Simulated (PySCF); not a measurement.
CH₂NSi (SMILES N#C[SiH2]) (doublet)

```xyz
5

C    -0.9249   -0.0042    0.4424
N    -1.9594    0.5260    0.4636
Si    0.7245   -0.8048    0.2883
H     0.5932   -2.2709    0.5053
H     1.6934   -0.1371    1.1989
```

Geometry: PBE0-D3(BJ)/def2-SVP.

Level of theory: PySCF 2.14.0, Gaussian-basis quantum chemistry of an isolated molecule with PySCF, energy and nuclear gradient, functional PBE0.

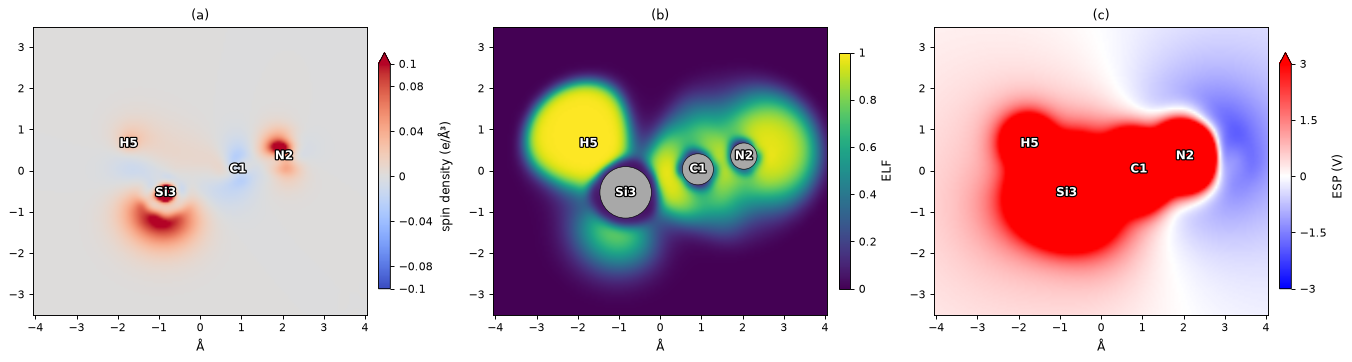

Figure 1. (a) spin density; (b) electron localisation function; (c) electrostatic potential on the plane of atoms C1, Si3 and H5. Grey discs cover the atomic cores in the ELF map.

Question: Describe what can be read from this map.

Answer: Atoms in the plane: C, N, Si and H.
C–N (1.16 Å): the ELF peaks at about 0.85 between the atoms (a multiple bond).
C–Si (1.84 Å): the ELF peaks at about 0.95 between the atoms; localised, covalent bonding.
Si–H (1.49 Å): the ELF climbs to about 1 towards the hydrogen, as it does in any bond to H.
The ELF also peaks beside N2, away from the bonds: non-bonding electrons, paired or unpaired.
The unpaired spin (1 electron) lies mostly on Si3 (about 0.8) and N2 (about 0.1), in electrons by Hirshfeld's partition.
In this plane, outside the dense part of the molecule, the potential is most negative (−1.9 V) near N2.

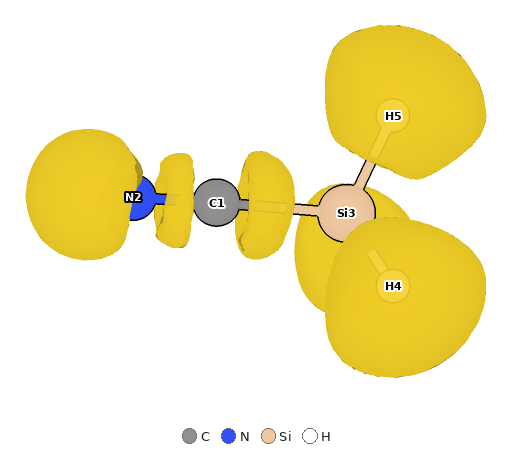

Figure 2. Isosurface of the ELF at 0.8 (yellow), seen at a tilt. Only the valence region is drawn (cores and ρ < 0.01 e/Å³ removed).

Question: Where are the electrons localised?

Answer: The ELF exceeds this value in one region between bonded C–N atoms (shared pairs), one region between bonded C–Si atoms (shared pairs), two regions around hydrogen nuclei, one lobe on N, pointing away from the bonds (non-bonding electrons) and one lobe on Si, pointing away from the bonds (non-bonding electrons).

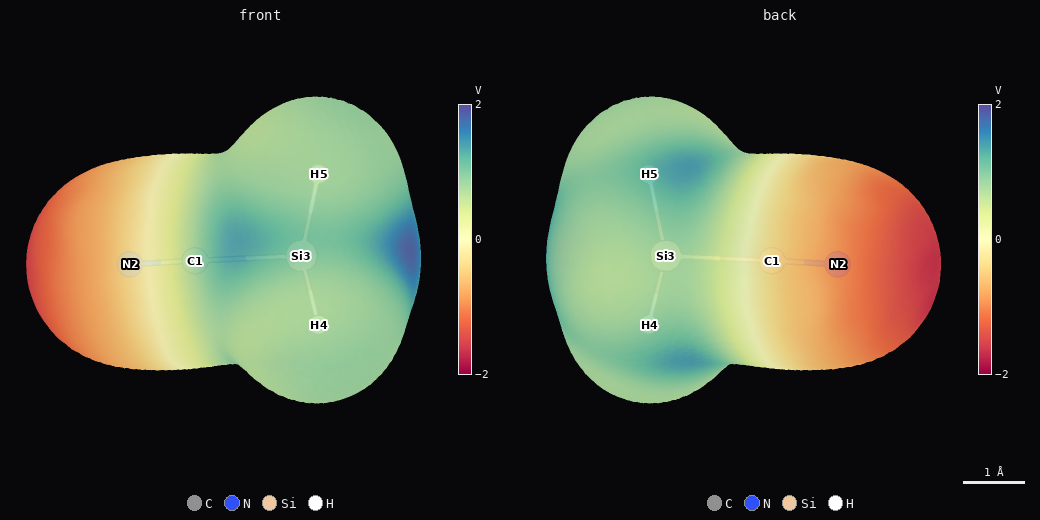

Figure 3. The molecular electrostatic potential painted on the density surface at 0.002 e/bohr³, seen from the front and from behind; the colour scale runs from red (negative) to blue (positive).

Question: Which sites attract a positive test charge, and which a negative one?

Answer: A positive charge is drawn to the negative regions and a negative charge to the positive ones. The most negative region (about −1.6 V, or −37 kcal/mol for a unit charge) lies over N2, the most positive (about +1.8 V, or +42 kcal/mol for a unit charge) over Si3. N2 is a likely acceptor of a hydrogen bond.

Timing: the PySCF run behind this (5 atoms in its input) took 2 min of wall time on 2 threads of Intel Xeon at 2.5 GHz (Skylake/Cascade Lake). The host was shared, so the time is rough.
